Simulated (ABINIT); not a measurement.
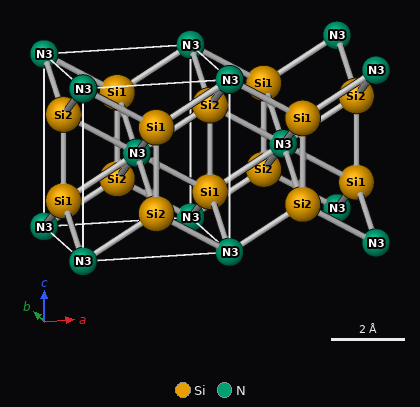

The structure as given in the input (ball-and-stick view of the cell 2 times as large as that of the calculation, set on its symmetry axes, repeated 2 × 1 × 1, seen slightly off an axis; atoms are numbered from 1 in the order of the input). An atom can appear more than once, as a periodic image.

**Run report: Si₂N, positron calculation (part 1 of 2)**

The run: positron calculation of Si₂N (I4/mmm, 3 atoms in the cell). Method and program: Kohn-Sham DFT of a periodic cell, LDA, JTH PAW LDA v2.0, no spin polarisation (ABINIT 10.8.3).

The structure was built on a prototype by a generator; it need not be a known phase. The geometry was changed: volume scaled by 1.08.

### Input
```
ndtset 2

pp_dirpath "./"
pseudos "Si.LDA_PW-JTH.xml, N.LDA_PW-JTH.xml"

acell 7.2856771912 7.2856771912 7.2856771912
rprim
    -0.5443552510     0.5443552510     0.6382434656
     0.5443552510    -0.5443552510     0.6382434656
     0.5443552510     0.5443552510    -0.6382434656
ntypat 2
znucl 14 7
natom 3
typat 1 1 2
chkprim 0
chksymtnons 0
tolsym 1.0e-6
xred
            3/4            1/4            1/2
            1/4            3/4            1/2
            0.0            0.0            0.0

ecut 26.0
pawecutdg 48.0

ixc 7

nstep 80

iomode 3
prteig 0
prtebands 0
prtwf 0

kptopt1 1
ngkpt1 6 6 6
nshiftk1 1
shiftk1 0.0 0.0 0.0
nband1 11
occopt1 3
tsmear1 0.00183747
tolvrs1 1.0e-10
prtden1 1

positron2 1
ixcpositron2 3
getden2 1
kptopt2 0
nkpt2 1
kpt2 0.0 0.0 0.0
nband2 1
occopt2 2
occ2 1.0
posocc2 1.0
toldfe2 1.0e-7
nline2 10
nnsclo2 2
optforces2 0
optstress2 0
prtden2 0
```

Hardware: 1 thread of AMD EPYC (Zen 5), 32 GiB of memory available, shared host.

Run as:
```bash
abinit run.abi > log 2>&1
```

### Log
```
.Version 10.8.3 of ABINIT
 DATASET    1 : space group I4/m m m (#139); Bravais tI (body-center tetrag.)
================================================================================
 Values of the parameters that define the memory need for DATASET  1.
     intxc =       0    ionmov =       0      iscf =      17    lmnmax =       8
     lnmax =       4     mgfft =      36  mpssoang =       2    mqgrid =    3001
     natom =       3  nloc_mem =       2    nspden =       1   nspinor =       1
    nsppol =       1      nsym =      16    n1xccc =       1    ntypat =       2
    occopt =       3   xclevel =       1
       mpw =        1877          nfft =       46656          nkpt =          30
 PAW method is used; the additional fine FFT grid is defined by:
   mgfftf=        48    nfftf =    110592
================================================================================
================================================================================

 DATASET    2 : space group I4/m m m (#139); Bravais tI (body-center tetrag.)
================================================================================
 Values of the parameters that define the memory need for DATASET  2.
     intxc =       0    ionmov =       0      iscf =      17    lmnmax =       8
     lnmax =       4     mgfft =      36  mpssoang =       2    mqgrid =    3001
     natom =       3  nloc_mem =       2    nspden =       1   nspinor =       1
    nsppol =       1      nsym =      16    n1xccc =       1    ntypat =       2
    occopt =       2   xclevel =       1
       mpw =         918          nfft =       46656          nkpt =           1
 PAW method is used; the additional fine FFT grid is defined by:
   mgfftf=        48    nfftf =    110592
================================================================================
================================================================================

--------------------------------------------------------------------------------
------------- Echo of variables that govern the present computation ------------
--------------------------------------------------------------------------------
 -outvars: echo values of preprocessed input variables --------
            acell      7.2856771912E+00  7.2856771912E+00  7.2856771912E+00 Bohr
              amu      2.80855000E+01  1.40067400E+01
          chkprim           0
      chksymtnons           0
             ecut      2.60000000E+01 Hartree
           getden1          0
           getden2          1
              ixc           7
      ixcpositron1          1
      ixcpositron2          3
           jdtset        1    2
           kptopt1          1
           kptopt2          0
         kptrlatt        6    0    0      0    6    0      0    0    6
          kptrlen1     4.37140631E+01
          kptrlen2     3.00000000E+01
            natom           3
            nband1         11
            nband2          1
           ndtset           2
            ngfft          36      36      36
          ngfftdg          48      48      48
             nkpt1         30
             nkpt2          1
            nline1          4
            nline2         10
           nnsclo1          0
           nnsclo2          2
            nstep          80
             nsym          16
           ntypat           2
           occopt1          3
           occopt2          2
        optforces1          2
        optforces2          0
        optstress1          1
        optstress2          0
        pawecutdg      4.80000000E+01 Hartree
         positron1          0
         positron2          1
           prtden1          1
           prtden2          0
        prtebands           0
           prteig           0
            prtwf           0
            rprim     -5.4435525100E-01  5.4435525100E-01  6.3824346560E-01
                       5.4435525100E-01 -5.4435525100E-01  6.3824346560E-01
                       5.4435525100E-01  5.4435525100E-01 -6.3824346560E-01
           shiftk1     0.00000000E+00  0.00000000E+00  0.00000000E+00
           shiftk2     5.00000000E-01  5.00000000E-01  5.00000000E-01
          spgroup         139
           toldfe1     0.00000000E+00 Hartree
           toldfe2     1.00000000E-07 Hartree
           tolsym      1.00000000E-06
           tolvrs1     1.00000000E-10
           tolvrs2     0.00000000E+00
           tsmear1     1.83747000E-03 Hartree
           tsmear2     1.00000000E-02 Hartree
            typat      1  1  2
           useylm           1
           xangst      9.9885684428E-19  2.0987150369E+00  1.2303465026E+00
                       2.0987150369E+00 -1.1650208781E-16  1.2303465026E+00
                       0.0000000000E+00  0.0000000000E+00  0.0000000000E+00
            xcart      1.8875658747E-18  3.9659966361E+00  2.3250179299E+00
                       3.9659966361E+00 -2.2015703905E-16  2.3250179299E+00
                       0.0000000000E+00  0.0000000000E+00  0.0000000000E+00
             xred      7.5000000000E-01  2.5000000000E-01  5.0000000000E-01
                       2.5000000000E-01  7.5000000000E-01  5.0000000000E-01
                       0.0000000000E+00  0.0000000000E+00  0.0000000000E+00
            znucl       14.00000    7.00000

================================================================================

 chkinp: Checking input parameters for consistency, jdtset=   1.

 chkinp: Checking input parameters for consistency, jdtset=   2.

================================================================================
== DATASET  1 ==================================================================

--- !DatasetInfo
iteration_state: {dtset: 1, }
dimensions: {natom: 3, nkpt: 30, mband: 11, nsppol: 1, nspinor: 1, nspden: 1, mpw: 1877, }
cutoff_energies: {ecut:  26.0, pawecutdg:  48.0, }
electrons: {nelect:   1.30000000E+01, charge:   0.00000000E+00, occopt:   3.00000000E+00, tsmear:   1.83747000E-03, }
meta: {optdriver: 0, ionmov: 0, optcell: 0, iscf: 17, paral_kgb: 0, }
...

 Exchange-correlation functional for the present dataset will be:
  LDA: Perdew-Wang 92 LSD fit to Ceperley-Alder data - ixc=7
  J.P.Perdew and Y.Wang, PRB 45, 13244 (1992)

 Real(R)+Recip(G) space primitive vectors, cartesian coordinates (Bohr,Bohr^-1):
 R(1)= -3.9659966  3.9659966  4.6500359  G(1)=  0.0000000  0.1260717  0.1075261
 R(2)=  3.9659966 -3.9659966  4.6500359  G(2)=  0.1260717  0.0000000  0.1075261
 R(3)=  3.9659966  3.9659966 -4.6500359  G(3)=  0.1260717  0.1260717  0.0000000
 Unit cell volume ucvol=  2.9256406E+02 bohr^3
 Angles (23,13,12)=  1.14038771E+02  1.14038771E+02  1.00678073E+02 degrees

 Coarse grid specifications (used for wave-functions):

 getcut: wavevector=  0.0000  0.0000  0.0000  ngfft=  36  36  36
         ecut(hartree)=     26.000   => boxcut(ratio)=   2.15421

 Fine grid specifications (used for densities):

 getcut: wavevector=  0.0000  0.0000  0.0000  ngfft=  48  48  48
         ecut(hartree)=     48.000   => boxcut(ratio)=   2.11283

--- Pseudopotential description ------------------------------------------------
- pspini: atom type   1  psp file is ./Si.LDA_PW-JTH.xml
 Pseudopotential format is: paw10
 basis_size (lnmax)=  4 (lmn_size=  8), orbitals=   0   0   1   1
 Spheres core radius: rc_sph= 1.90944987
 Shapefunction is BESSEL type: shapef(r,l)=aa(1,l)*jl(q(1,l)*r)+aa(2,l)*jl(q(2,l)*r)
 Radius for shape functions =  1.60149249
 Compensation charge density is not taken into account in XC energy/potential

- pspini: atom type   2  psp file is ./N.LDA_PW-JTH.xml
 Pseudopotential format is: paw10
 basis_size (lnmax)=  4 (lmn_size=  8), orbitals=   0   0   1   1
 Spheres core radius: rc_sph= 1.20497474
 Shapefunction is SIN type: shapef(r)=[sin(pi*r/rshp)/(pi*r/rshp)]**2
 Radius for shape functions =  1.00243812
 Compensation charge density is not taken into account in XC energy/potential

   1.41429022E+02                                ecore*ucvol(ha*bohr**3)
--------------------------------------------------------------------------------

================================================================================

--- !BeginCycle
iteration_state: {dtset: 1, }
solver: {iscf: 17, nstep: 80, nline: 4, wfoptalg: 10, }
tolerances: {tolvrs: 1.00E-10, }
...

     iter   Etot(hartree)      deltaE(h)  residm     nres2
 ETOT  1  -17.935891669497    -1.794E+01 5.419E-02 2.047E+01
 ETOT  2  -17.983972047312    -4.808E-02 1.887E-02 4.310E+01
 ETOT  3  -17.926598231837     5.737E-02 2.654E-03 2.461E+00
 ETOT  4  -17.928225761799    -1.628E-03 2.122E-03 1.093E-01
 ETOT  5  -17.928303522250    -7.776E-05 4.634E-04 4.570E-02
 ETOT  6  -17.928270861594     3.266E-05 6.956E-04 5.752E-03
 ETOT  7  -17.928265453029     5.409E-06 1.190E-04 3.257E-04
 ETOT  8  -17.928265669781    -2.168E-07 1.727E-04 1.053E-04
 ETOT  9  -17.928265617317     5.246E-08 2.441E-05 2.990E-07
 ETOT 10  -17.928265641258    -2.394E-08 3.486E-05 2.250E-07
 ETOT 11  -17.928265643949    -2.691E-09 4.775E-06 2.488E-07
 ETOT 12  -17.928265644244    -2.955E-10 6.893E-06 1.084E-09
 ETOT 13  -17.928265644398    -1.539E-10 9.293E-07 3.990E-10
 ETOT 14  -17.928265644434    -3.570E-11 1.354E-06 1.535E-11

 At SCF step   14       nres2   =  1.54E-11 < tolvrs=  1.00E-10 =>converged.

 Cartesian components of stress tensor (hartree/bohr^3)
  sigma(1 1)=  3.31446485E-04  sigma(3 2)=  0.00000000E+00
  sigma(2 2)=  3.31446485E-04  sigma(3 1)=  0.00000000E+00
  sigma(3 3)=  4.40845050E-04  sigma(2 1)=  0.00000000E+00

--- !ResultsGS
iteration_state: {dtset: 1, }
comment   : Summary of ground state results
lattice_vectors:
- [ -3.9659966,   3.9659966,   4.6500359, ]
- [  3.9659966,  -3.9659966,   4.6500359, ]
- [  3.9659966,   3.9659966,  -4.6500359, ]
lattice_lengths: [   7.28568,    7.28568,    7.28568, ]
lattice_angles: [114.039, 114.039, 100.678, ] # degrees, (23, 13, 12)
lattice_volume:   2.9256406E+02
convergence: {deltae: -3.570E-11, res2:  1.535E-11, residm:  1.354E-06, diffor: null, }
etotal    :  -1.79282656E+01
entropy   :   0.00000000E+00
fermie    :   2.57642928E-01
cartesian_stress_tensor: # hartree/bohr^3
- [  3.31446485E-04,   0.00000000E+00,   0.00000000E+00, ]
- [  0.00000000E+00,   3.31446485E-04,   0.00000000E+00, ]
- [  0.00000000E+00,   0.00000000E+00,   4.40845050E-04, ]
pressure_GPa:  -1.0824E+01
xred      :
- [  7.5000E-01,   2.5000E-01,   5.0000E-01, Si]
- [  2.5000E-01,   7.5000E-01,   5.0000E-01, Si]
- [  0.0000E+00,   0.0000E+00,   0.0000E+00,  N]
cartesian_forces: # hartree/bohr
- [ -0.00000000E+00,  -0.00000000E+00,  -0.00000000E+00, ]
- [ -0.00000000E+00,  -0.00000000E+00,  -0.00000000E+00, ]
- [ -0.00000000E+00,  -0.00000000E+00,  -0.00000000E+00, ]
force_length_stats: {min:   0.00000000E+00, max:   0.00000000E+00, mean:   0.00000000E+00, }
...

 Integrated electronic density in atomic spheres:
 ------------------------------------------------
 Atom  Sphere_radius  Integrated_density
    1        1.90945          1.42882014
    2        1.90945          1.42882014
    3        1.20497          2.40763046

================================================================================

 ----iterations are completed or convergence reached----

 Mean square residual over all n,k,spin=   73.480E-10; max=  13.538E-07
 reduced coordinates (array xred) for    3 atoms
       0.750000000000      0.250000000000      0.500000000000
       0.250000000000      0.750000000000      0.500000000000
       0.000000000000      0.000000000000      0.000000000000
 rms dE/dt=  0.0000E+00; max dE/dt=  0.0000E+00; dE/dt below (all hartree)
    1       0.000000000000      0.000000000000      0.000000000000
    2       0.000000000000      0.000000000000      0.000000000000
    3       0.000000000000      0.000000000000      0.000000000000

 cartesian coordinates (angstrom) at end:
    1      0.00000000000000     2.09871503692921     1.23034650259719
    2      2.09871503692921    -0.00000000000000     1.23034650259719
    3      0.00000000000000     0.00000000000000     0.00000000000000

 cartesian forces (hartree/bohr) at end:
    1     -0.00000000000000    -0.00000000000000    -0.00000000000000
    2     -0.00000000000000    -0.00000000000000    -0.00000000000000
    3     -0.00000000000000    -0.00000000000000    -0.00000000000000
 frms,max,avg= 0.0000000E+00 0.0000000E+00   0.000E+00  0.000E+00  0.000E+00 h/b
```

Timing: the ABINIT run behind this (3 atoms in its input) took 14 s (wall time) on one thread of AMD EPYC 9R45 (Zen 5). The machine was shared with other jobs, which can slow a run.
